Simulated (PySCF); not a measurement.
Run report: Cd²⁺, atomic calculation

System: Cd²⁺, configuration 1s2 2s2 2p6 3s2 3p6 3d10 4s2 4p6 4d9 5p1, multiplicity 3.
Method: unrestricted HF, aug-cc-pVTZ-PP with ECP28, scalar-relativistic core potential (PySCF).

**Input file**
```python
from pyscf import gto, scf, dft, mp, cc
mol = gto.M(atom="Cd 0 0 0", charge=2, spin=2, symmetry="D2h",
            basis="aug-cc-pVTZ-PP",
            ecp="aug-cc-pVTZ-PP")
mf = scf.UHF(mol)
mf.irrep_nelec = {'Ag': (3, 2), 'B1g': (1, 1), 'B2g': (1, 1), 'B3g': (1, 1), 'B1u': (2, 1), 'B2u': (1, 1), 'B3u': (1, 1)}
mf.kernel()
```

The script is an equivalent of what the driver set up; the driver started from orbitals of its own, so the log can be shorter than this script's would be, and it computed the properties (radii, ⟨L²⟩, response) afterwards. It held the occupations shell by shell, which the script's counts by irreducible representation don't always enforce.

Hardware: 1 CPU thread, shared host.

**The program's output (extracts)**
```
damping factor = 0
level_shift factor = 0
DIIS = <class 'pyscf.scf.diis.CDIIS'>
diis_start_cycle = 1
diis_space = 10
diis_damp = 0
SCF conv_tol = 1e-09
SCF conv_tol_grad = None
number electrons alpha = 10  beta = 8
cycle= 1 E= -165.399336494165  delta_E= -0.0066  |g|= 0.0339  |ddm|= 0.0465
cycle= 2 E= -165.399605856036  delta_E= -0.000269  |g|= 0.00737  |ddm|= 0.0115
cycle= 3 E= -165.399627730405  delta_E= -2.19e-05  |g|= 0.0011  |ddm|= 0.00562
cycle= 4 E= -165.399629045237  delta_E= -1.31e-06  |g|= 0.000446  |ddm|= 0.00207
cycle= 5 E= -165.399629240674  delta_E= -1.95e-07  |g|= 0.000117  |ddm|= 0.000943
cycle= 6 E= -165.399629250794  delta_E= -1.01e-08  |g|= 1.45e-05  |ddm|= 0.000261
cycle= 7 E= -165.399629250923  delta_E= -1.29e-10  |g|= 2.11e-06  |ddm|= 2.56e-05
converged SCF energy = -165.399629250923  <S^2> = 2.0020235  2S+1 = 3.0013487
```

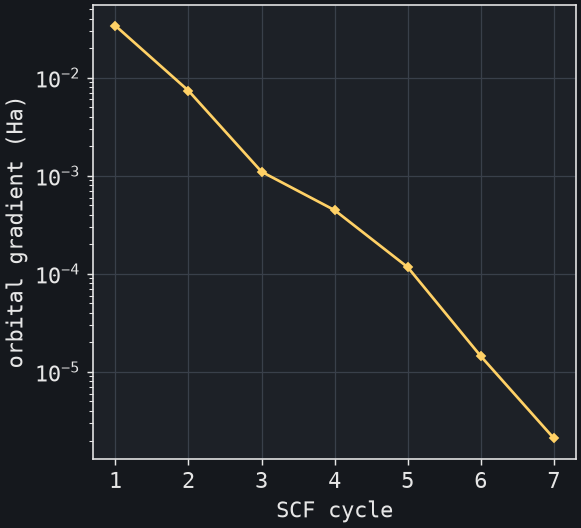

*Convergence: orbital gradient against the SCF cycle.*

The residual falls at every step. It goes from 0.034 to 2.1×10⁻⁶ in 7 steps.

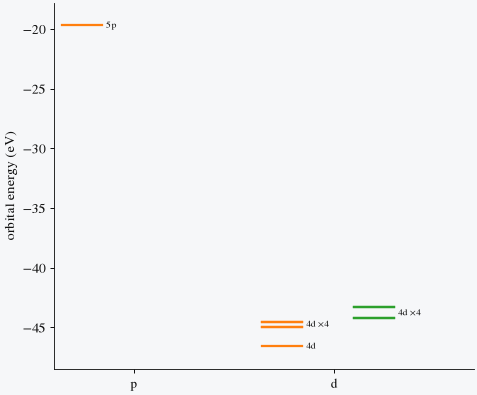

*Orbital energies of the mean field, from the top down to −46.6 eV, by angular momentum, α spin at the left of each column and β at the right; ×n counts the orbitals under one label. Empty levels that the record names by l alone aren't drawn.*

The highest filled orbital is 5p α at −19.7 eV, the lowest empty one d β at −24.0 eV.

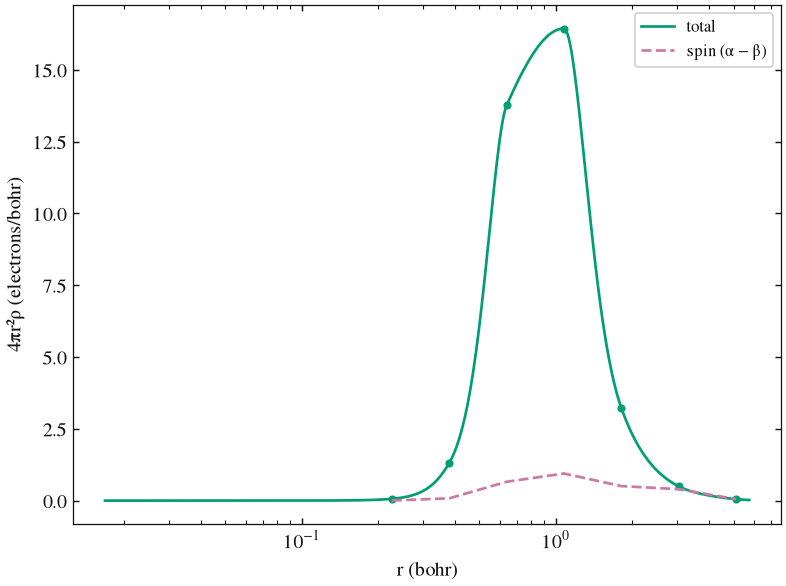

*Spherically averaged radial density 4πr²ρ of the mean field (valence electrons alone, under a core potential) and its spin part; markers are the stored points, which are sparse, and the line is a monotone interpolation between them.*

The largest stored value is 16.4 electrons/bohr at r = 1.1 bohr. Root-mean-square radii of the shells: 4s 0.943, 4p 1.03, 4d 1.30, 5p 3.15 bohr.

**Results in brief**

- outcome: converged
- total energy (valence electrons, under a core potential): −165.399629 hartree
- ⟨S²⟩: 2.002
- ⟨L²⟩: 8.03
- SCF iterations: 7
- CPU time: 16 s (integrals apart)

**Notes**

This is not the ground configuration of the species. ⟨L²⟩ departs from that of the intended term, so the determinant mixes terms. To bear in mind: unstable response matrix: no polarizability.
